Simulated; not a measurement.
Molecular dynamics, with input and output: GdAg (part 1 of 5)

- system: GdAg (disordered cell, 18 atoms in the cell)
- method: DFT PBEsol, scalar-relativistic, plane waves, PAW, spin-polarised

It belongs to a series of runs on one base structure; here: quench, thermostat set-point from 2760 to 300 K. Figures and captions count atoms from 1; the log counts them from 0 in places.

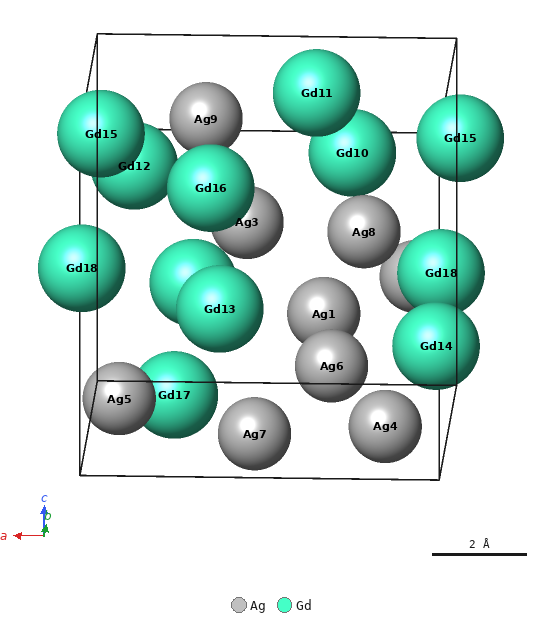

The starting structure (spheres-only view of the cell of the calculation, seen at an oblique angle; atoms are numbered from 1 in the order of the input). An atom can appear more than once, as a periodic image.

The input
```yaml
crystal:
  lattice:
    - [7.7012141071, 0.0, 0.0]
    - [0.0, 7.7012141071, 0.0]
    - [0.0, 0.0, 7.7012141071]
  atoms:
    - { symbol: Ag, position: [0.3345651437, 0.2747241641, 0.4006462662] }
    - { symbol: Ag, position: [0.0703566429, 0.1334392697, 0.5495143521] }
    - { symbol: Ag, position: [0.5536726817, 0.3904869584, 0.6287669765] }
    - { symbol: Ag, position: [0.1600524565, 0.2046648859, 0.0964941164] }
    - { symbol: Ag, position: [0.9138623191, 0.4812524637, 0.091628602] }
    - { symbol: Ag, position: [0.328980801, 0.6078742632, 0.1589435998] }
    - { symbol: Ag, position: [0.5277419598, 0.2837997481, 0.0491486283] }
    - { symbol: Ag, position: [0.2493609814, 0.8291169299, 0.4864174779] }
    - { symbol: Ag, position: [0.6786092869, 0.6141520745, 0.8650214034] }
    - { symbol: Gd, position: [0.2604943604, 0.3915086335, 0.8330288781], spin: 7.71 }
    - { symbol: Gd, position: [0.3859366407, 0.9241152463, 0.8586266894], spin: 7.71 }
    - { symbol: Gd, position: [0.860500302, 0.2440191469, 0.8276670819], spin: 7.71 }
    - { symbol: Gd, position: [0.641166784, 0.6294140311, 0.3131594485], spin: 7.71 }
    - { symbol: Gd, position: [0.050011143, 0.8520701391, 0.1530733115], spin: 7.71 }
    - { symbol: Gd, position: [0.9808711346, 0.8151439078, 0.7630883537], spin: 7.71 }
    - { symbol: Gd, position: [0.6845233986, 0.003443798, 0.5588023426], spin: 7.71 }
    - { symbol: Gd, position: [0.7400788739, 0.063322723, 0.2182853488], spin: 7.71 }
    - { symbol: Gd, position: [0.0192002518, 0.5017731588, 0.4599127069], spin: 7.71 }
basis:
  ecutwfc: 420
kpoints:
  mp_grid: { grid: [1, 1, 1] }
hamiltonian:
  xc: pbesol
scf:
  occupations: { method: gaussian, width: 0.1 }
  lower_state_search: "off"
  convergence: { dr2_threshold: 1.0e-06 }
output:
  forces: true
  stress: true
  eigenvalues: true
  populations: true
magnetization:
  spin_polarized: true
md:
  timestep: 3.0
  n_steps: 146
  ensemble: nvt_langevin
  friction: 0.04
  temperature: 2760
  initial_velocities: maxwell_boltzmann
  seed: 132573
  temperature_schedule: [{ n_steps: 146, end_temperature: 300 }]
```

Run on 8 threads of Arm Neoverse V1, 24 GiB of memory available, shared host.

Run as:
```bash
dft run input.yaml --threads 8 --pin off --max-ram 14336MiB --backend cpu --events-out ev --progress --plain --runs-dir out
```

What the program printed
```
Warning: md: disabling space-group detection — thermal motion breaks the input geometry's symmetry, so no spatial operation reduces the k-mesh or symmetrises the density; time reversal is kept, so that k and −k are solved as one point where they differ and the mesh holds both, and exact exchange and, on two spinor components, a DFT+U term hold to it where the run has them: on two components no moment then forms, and a state that bears one, which a typed moment (crystal.atoms[].spin; refused beside efield: under a hybrid functional) reaches, can lie lower, under hf by electronvolts; crystal.symmetry.detect: false (a key that needs symmetry detection or time reversal refuses this as the deck is read) with time_reversal: false beside it drops time reversal too
Warning: scf.convergence.dr2_threshold = 1e-6 eV is looser than this run's default, which is 1e-7 eV or tighter. The error in the forces grows as the threshold's square root, so leave the key out unless less accurate forces are enough
Warning: output.stress: scf.convergence.dr2_threshold = 1e-6 eV is looser than the 1.8e-9 eV advised for a printed stress (1e-10 eV for each atom of the cell: 18). What an SCF threshold leaves in a stress goes as its square root, and in the free energy as the threshold itself, and one threshold admits the most on a small cell: of the crystals measured, under no hybrid functional and no lock of the moments, on runs that ended without the residual-converged pass, on stresses that held no estimate of that error, the worst erred by over 100 MPa in a component at 1e-7 eV an atom and by under 5 at 1e-10. Set scf.convergence.dr2_threshold to 1.8e-9 eV or tighter. The threshold is an SCF's pass mark: one that does not reach it within its budget of iterations ends unconverged, or closes short of it on a stop that the run arms, and scf.convergence.dr2_threshold's page says what that costs each kind of run
Gd: projections on atomic orbitals take those of the free atom [Kr 4d10] 4f7 5s2 5p6 5d1 6s2, of charge +0.00 (hamiltonian.pseudopotentials.projection_atoms); the dataset's partial waves leave at most 2.5e-4 of an orbital's norm unspanned inside its sphere
Engine: dft, aarch64-unknown-linux-gnu
Pseudopotentials: kind: paw
Pseudopotential: Ag, paw, valence charge 19, recommended cutoff 420 eV (normal), Ag.paw
Pseudopotential: Gd, paw, valence charge 18, recommended cutoff 420 eV (normal), Gd.paw
Functional definition: PBEsol
  exchange = pbesol_x
  correlation = pbesol_c
Crystal: 18 atoms, lattice volume = 456.749 Å³
Basis set: ecut = 420 eV, 8925 PW (Γ), exchange–correlation on 108×108×108 points (8 copies of the dense FFT grid, shifted against one another)
Bands: 242, of which v1, the nominal top of the filled ones, is band 167 counted from 1 (166 counted from 0)
Symmetry: 1 space group operations
k-points: 1
Non-local potential: Ag, projectors of the file, l = 0: 3, l = 1: 2, l = 2: 2, l = 3: 1
Non-local potential: Gd, projectors of the file, l = 0: 3, l = 1: 2, l = 2: 2, l = 3: 3
PAW form: soft (Blöchl's): semilocal exchange-correlation on the pseudo side does not see the compensation charge
PAW frozen core: Ag, regenerated for the run's functional, and the local potential with it (the file was generated under x = pbe(κ = 0.804, μ = 0.2195149727645171), c = pbe(β = 0.06672455060314922))
PAW frozen core: Gd, regenerated for the run's functional, and the local potential with it (the file was generated under x = pbe(κ = 0.804, μ = 0.2195149727645171), c = pbe(β = 0.06672455060314922))
PAW one-centre angular grid: Ag, 590 points (default); XC on 64 Gauss nodes
PAW one-centre angular grid: Gd, 590 points (default); XC on 64 Gauss nodes
Initial density: superposition of atomic densities (chi_scale 0.1, normalization cell)
Starting moments: Σ|m| = 69.39 μB on 9 of 18 sites
Initial wavefunctions: pseudopotential atomic-orbital guess
Functional: x = pbesol(κ = 0.804, μ = 0.12345679012345678), c = pbesol(β = 0.046)
SCF iter   1: F=—  HF=-150735.561823 eV  |F-HF|=—  |Δ(HF+E_count)|=         —  Δρ=2.05e-1 (↑1.76e-1 ↓2.05e-1)  dr2=7.25e1  dr2_m=1.44e2  M=69.158 μB ∫|m|=69.995 μB  β_m=1.00  ethr=3.10e-3  ⟨swp⟩=5.0  Hψ=1452  notcnv=0  defer=20
preconditioner: auto → Kerker (q_TF=auto, 2.588 Å⁻¹)  [metal: Δε(μ)=0.047 eV  Ē_g=9.139 eV  σ=0.100 eV  W_gap=0.25  n_scr=146 (ndim 8)  ℏωp=27.1 eV  f_vac=0.001  D(μ)=28.18/eV (n_scr^D=256)]
spin=Collinear: Kerker preconditioning applied to the charge; magnetization (m = ρ↑ − ρ↓) channel mixes plain (no charge-response kernel on spin).
SCF iter   2: F=—  HF=-150709.057733 eV  |F-HF|=—  |Δ(HF+E_count)|=    2.65e1  Δρ=6.86e-2 (↑2.12e-2 ↓6.86e-2)  dr2=3.52e1  dr2_m=5.47e0  M=63.138 μB ∫|m|=63.593 μB  β_m=0.19  ethr=3.10e-3  ⟨swp⟩=3.5  Hψ=981  notcnv=0  defer=65
Mixer restart at iter 2: flushing history
SCF iter   3: F=—  HF=-150724.418087 eV  |F-HF|=—  |Δ(HF+E_count)|=    1.54e1  Δρ=3.93e-2 (↑1.97e-2 ↓3.93e-2)  dr2=1.50e1  dr2_m=1.98e0  M=65.607 μB ∫|m|=66.144 μB  β_m=0.10  ethr=3.10e-3  ⟨swp⟩=3.5  Hψ=854  notcnv=0  defer=67
Mixer restart at iter 3: flushing history
SCF iter   4: F=—  HF=-150729.257699 eV  |F-HF|=—  |Δ(HF+E_count)|=    4.84e0  Δρ=3.70e-2 (↑1.72e-2 ↓3.70e-2)  dr2=1.05e1  dr2_m=2.01e0  M=65.589 μB ∫|m|=66.139 μB  β_m=0.12  ethr=3.10e-3  ⟨swp⟩=2.0  Hψ=566  notcnv=0  defer=67
Mixer restart at iter 4: flushing history
SCF iter   5: F=—  HF=-150733.784444 eV  |F-HF|=—  |Δ(HF+E_count)|=    4.53e0  Δρ=3.20e-2 (↑1.56e-2 ↓3.20e-2)  dr2=7.48e0  dr2_m=1.64e0  M=65.410 μB ∫|m|=65.955 μB  β_m=0.19  ethr=3.10e-3  ⟨swp⟩=2.0  Hψ=557  notcnv=0  defer=65
Mixer restart at iter 5: flushing history
SCF iter   6: F=—  HF=-150739.201609 eV  |F-HF|=—  |Δ(HF+E_count)|=    5.42e0  Δρ=2.50e-2 (↑1.34e-2 ↓2.50e-2)  dr2=4.43e0  dr2_m=1.13e0  M=65.135 μB ∫|m|=65.657 μB  β_m=0.30  ethr=2.25e-3  ⟨swp⟩=1.5  Hψ=489  notcnv=0  defer=65
SCF iter   7: F=—  HF=-150744.218688 eV  |F-HF|=—  |Δ(HF+E_count)|=    5.02e0  Δρ=1.71e-2 (↑1.19e-2 ↓1.71e-2)  dr2=1.74e0  dr2_m=6.33e-1  M=64.482 μB ∫|m|=64.939 μB  β_m=0.30  ethr=1.33e-3  ⟨swp⟩=2.5  Hψ=673  notcnv=0  defer=67
SCF iter   8: F=—  HF=-150746.923404 eV  |F-HF|=—  |Δ(HF+E_count)|=    2.70e0  Δρ=1.67e-2 (↑8.58e-3 ↓1.67e-2)  dr2=1.25e0  dr2_m=5.67e-1  M=64.799 μB ∫|m|=65.274 μB  β_m=0.30  ethr=5.21e-4  ⟨swp⟩=2.5  Hψ=765  notcnv=0  defer=69
SCF iter   9: F=—  HF=-150748.119760 eV  |F-HF|=—  |Δ(HF+E_count)|=    1.20e0  Δρ=1.08e-2 (↑7.46e-3 ↓1.08e-2)  dr2=4.86e-1  dr2_m=2.91e-1  M=64.720 μB ∫|m|=65.163 μB  β_m=0.30  ethr=3.76e-4  ⟨swp⟩=2.0  Hψ=551  notcnv=0  defer=67
SCF iter  10: F=—  HF=-150748.712309 eV  |F-HF|=—  |Δ(HF+E_count)|=   5.93e-1  Δρ=7.32e-3 (↑5.71e-3 ↓7.32e-3)  dr2=2.26e-1  dr2_m=1.53e-1  M=64.540 μB ∫|m|=64.972 μB  β_m=0.30  ethr=1.46e-4  ⟨swp⟩=2.0  Hψ=682  notcnv=0  defer=67
SCF iter  11: F=—  HF=-150749.042132 eV  |F-HF|=—  |Δ(HF+E_count)|=   3.30e-1  Δρ=1.36e-2 (↑4.56e-3 ↓1.36e-2)  dr2=1.24e0  dr2_m=2.23e-1  M=64.157 μB ∫|m|=64.578 μB  β_m=0.30  ethr=6.78e-5  ⟨swp⟩=2.0  Hψ=688  notcnv=0  defer=67
SCF iter  12: F=—  HF=-150749.179887 eV  |F-HF|=—  |Δ(HF+E_count)|=   1.38e-1  Δρ=5.13e-3 (↑5.13e-3 ↓4.54e-3)  dr2=2.07e-2  dr2_m=9.26e-2  M=64.371 μB ∫|m|=64.786 μB  β_m=0.30  ethr=6.78e-5  ⟨swp⟩=2.0  Hψ=736  notcnv=0  defer=67
SCF iter  13: F=—  HF=-150749.276779 eV  |F-HF|=—  |Δ(HF+E_count)|=   9.69e-2  Δρ=6.75e-3 (↑2.97e-3 ↓6.75e-3)  dr2=1.71e-1  dr2_m=8.69e-2  M=64.364 μB ∫|m|=64.785 μB  β_m=0.30  ethr=6.20e-6  ⟨swp⟩=2.0  Hψ=746  notcnv=0  defer=67
SCF iter  14: F=—  HF=-150749.340547 eV  |F-HF|=—  |Δ(HF+E_count)|=   6.38e-2  Δρ=6.64e-3 (↑1.77e-3 ↓6.64e-3)  dr2=2.83e-1  dr2_m=5.29e-2  M=64.345 μB ∫|m|=64.769 μB  β_m=0.30  ethr=6.20e-6  ⟨swp⟩=2.0  Hψ=741  notcnv=0  defer=67
SCF iter  15: F=—  HF=-150749.349247 eV  |F-HF|=—  |Δ(HF+E_count)|=   8.70e-3  Δρ=5.24e-3 (↑1.52e-3 ↓5.24e-3)  dr2=2.12e-1  dr2_m=2.72e-2  M=64.323 μB ∫|m|=64.748 μB  β_m=0.30  ethr=6.20e-6  ⟨swp⟩=2.0  Hψ=540  notcnv=0  defer=67
Mixer restart at iter 15: flushing history
spin-set hold released at iteration 15 (site moments contracting): the magnetisation degrees of freedom join the quasi-Newton model from the next iteration; the mixer history was flushed
SCF iter  16: F=—  HF=-150749.344252 eV  |F-HF|=—  |Δ(HF+E_count)|=   4.99e-3  Δρ=5.98e-3 (↑1.06e-3 ↓5.98e-3)  dr2=2.37e-1  dr2_m=3.82e-2  M=64.141 μB ∫|m|=64.560 μB  β_m=0.25  ethr=6.20e-6  ⟨swp⟩=3.0  Hψ=760  notcnv=0  defer=67
SCF iter  17: F=—  HF=-150749.346619 eV  |F-HF|=—  |Δ(HF+E_count)|=   2.37e-3  Δρ=3.79e-3 (↑9.44e-4 ↓3.79e-3)  dr2=1.02e-1  dr2_m=1.51e-2  M=64.273 μB ∫|m|=64.697 μB  β_m=0.19  ethr=6.20e-6  ⟨swp⟩=2.0  Hψ=812  notcnv=0  defer=67
SCF iter  18: F=—  HF=-150749.346393 eV  |F-HF|=—  |Δ(HF+E_count)|=   2.26e-4  Δρ=2.39e-3 (↑5.91e-4 ↓2.39e-3)  dr2=3.74e-2  dr2_m=6.24e-3  M=64.247 μB ∫|m|=64.670 μB  β_m=0.26  ethr=6.20e-6  ⟨swp⟩=2.0  Hψ=776  notcnv=0  defer=67
SCF iter  19: F=—  HF=-150749.348124 eV  |F-HF|=—  |Δ(HF+E_count)|=   1.73e-3  Δρ=1.20e-3 (↑2.45e-4 ↓1.20e-3)  dr2=1.01e-2  dr2_m=1.51e-3  M=64.137 μB ∫|m|=64.556 μB  β_m=0.25  ethr=6.20e-6  ⟨swp⟩=2.0  Hψ=694  notcnv=0  defer=67
SCF iter  20: F=—  HF=-150749.347646 eV  |F-HF|=—  |Δ(HF+E_count)|=   4.78e-4  Δρ=6.07e-4 (↑1.94e-4 ↓6.07e-4)  dr2=2.88e-3  dr2_m=4.38e-4  M=64.139 μB ∫|m|=64.558 μB  β_m=0.60  ethr=3.04e-6  ⟨swp⟩=1.5  Hψ=425  notcnv=0  defer=67
SCF iter  21: F=—  HF=-150749.348077 eV  |F-HF|=—  |Δ(HF+E_count)|=   4.31e-4  Δρ=8.30e-4 (↑1.60e-4 ↓8.30e-4)  dr2=5.27e-3  dr2_m=6.52e-4  M=64.107 μB ∫|m|=64.523 μB  β_m=0.45  ethr=8.65e-7  ⟨swp⟩=2.0  Hψ=677  notcnv=0  defer=67
SCF iter  22: F=—  HF=-150749.347778 eV  |F-HF|=—  |Δ(HF+E_count)|=   2.98e-4  Δρ=3.39e-4 (↑9.71e-5 ↓3.39e-4)  dr2=8.73e-4  dr2_m=1.17e-4  M=64.097 μB ∫|m|=64.514 μB  β_m=0.56  ethr=8.65e-7  ⟨swp⟩=2.0  Hψ=488  notcnv=0  defer=67
SCF iter  23: F=—  HF=-150749.347833 eV  |F-HF|=—  |Δ(HF+E_count)|=   5.47e-5  Δρ=2.73e-4 (↑7.33e-5 ↓2.73e-4)  dr2=6.43e-4  dr2_m=6.26e-5  M=64.082 μB ∫|m|=64.498 μB  β_m=0.45  ethr=2.62e-7  ⟨swp⟩=2.0  Hψ=519  notcnv=0  defer=67
SCF iter  24: F=—  HF=-150749.347793 eV  |F-HF|=—  |Δ(HF+E_count)|=   4.04e-5  Δρ=8.81e-5 (↑4.30e-5 ↓8.81e-5)  dr2=8.37e-5  dr2_m=7.64e-6  M=64.079 μB ∫|m|=64.496 μB  β_m=0.49  ethr=1.93e-7  ⟨swp⟩=2.0  Hψ=527  notcnv=0  defer=67
SCF iter  25: F=—  HF=-150749.347800 eV  |F-HF|=—  |Δ(HF+E_count)|=   7.26e-6  Δρ=8.60e-5 (↑2.69e-5 ↓8.60e-5)  dr2=7.64e-5  dr2_m=6.49e-6  M=64.072 μB ∫|m|=64.489 μB  β_m=0.46  ethr=2.51e-8  ⟨swp⟩=2.0  Hψ=678  notcnv=0  defer=67
SCF iter  26: F=—  HF=-150749.347799 eV  |F-HF|=—  |Δ(HF+E_count)|=   1.17e-6  Δρ=6.65e-5 (↑1.74e-5 ↓6.65e-5)  dr2=3.64e-5  dr2_m=3.61e-6  M=64.073 μB ∫|m|=64.489 μB  β_m=0.45  ethr=2.30e-8  ⟨swp⟩=2.0  Hψ=524  notcnv=0  defer=67
SCF iter  27: F=—  HF=-150749.347801 eV  |F-HF|=—  |Δ(HF+E_count)|=   1.85e-6  Δρ=9.19e-5 (↑1.28e-5 ↓9.19e-5)  dr2=6.75e-5  dr2_m=7.62e-6  M=64.069 μB ∫|m|=64.486 μB  β_m=0.34  ethr=1.09e-8  ⟨swp⟩=2.0  Hψ=580  notcnv=0  defer=67
SCF iter  28: F=—  HF=-150749.347798 eV  |F-HF|=—  |Δ(HF+E_count)|=   2.77e-6  Δρ=5.22e-5 (↑7.47e-6 ↓5.22e-5)  dr2=1.83e-5  dr2_m=2.80e-6  M=64.067 μB ∫|m|=64.484 μB  β_m=0.28  ethr=1.09e-8  ⟨swp⟩=2.0  Hψ=679  notcnv=0  defer=67
SCF iter  29: F=—  HF=-150749.347797 eV  |F-HF|=—  |Δ(HF+E_count)|=   8.76e-7  Δρ=1.18e-5 (↑6.20e-6 ↓1.18e-5)  dr2=1.20e-6  dr2_m=2.19e-7  M=64.067 μB ∫|m|=64.483 μB  β_m=0.46  ethr=5.49e-9  ⟨swp⟩=1.5  Hψ=426  notcnv=0  defer=67
SCF iter  30: F=—  HF=-150749.347797 eV  |F-HF|=—  |Δ(HF+E_count)|=   2.89e-7  Δρ=1.40e-5 (↑4.28e-6 ↓1.40e-5)  dr2=1.38e-6  dr2_m=2.04e-7  M=64.067 μB ∫|m|=64.483 μB  β_m=0.46  ethr=3.00e-10  ⟨swp⟩=12.0  Hψ=2012  notcnv=0
SCF iter  31: F=-150749.347797 eV  HF=-150749.347797 eV  |F-HF|=4.14e-7  |Δ(HF+E_count)|=   2.56e-9  Δρ=6.45e-6 (↑3.19e-6 ↓6.45e-6)  dr2=5.16e-7  dr2_m=5.19e-8  M=64.067 μB ∫|m|=64.483 μB  ethr=3.00e-10  ⟨swp⟩=2.0  Hψ=1307  notcnv=0
SCF 1 converged in 31 iterations: F = -150749.347797 eV  dr2 = 5.16e-7
  greatest PAW one-centre occupation: 1.001 electrons in one spin orbital (limit 2), on the Ag atom at site 1 (counted from 0), in its partial waves of l = 0
md step     0: t =     0.00 fs  T =  2606.7 K (target 2760.0 K)  F+E_penalty+E_count = -150749.34779690 eV  E_kin = 6.064879 eV  P_inst = 1.8647 GPa  (31 SCF iters)
Initial density: handed on by an earlier stage of this run
Starting moments: Σ|m| = 69.39 μB on 9 of 18 sites; this step starts from the density that it was given
Initial wavefunctions: those handed on with the density
iter 1 solved again at ethr=1.22e-5 eV; its pass at ethr=3.10e-3 eV (dr2=4.05e-2 eV) is discarded
```

Cost: the PBEsol dynamics run behind this (18 atoms in its input) took 12 min of wall time on 8 threads of Arm Neoverse V1. The machine was shared with other jobs. The program was a development build.
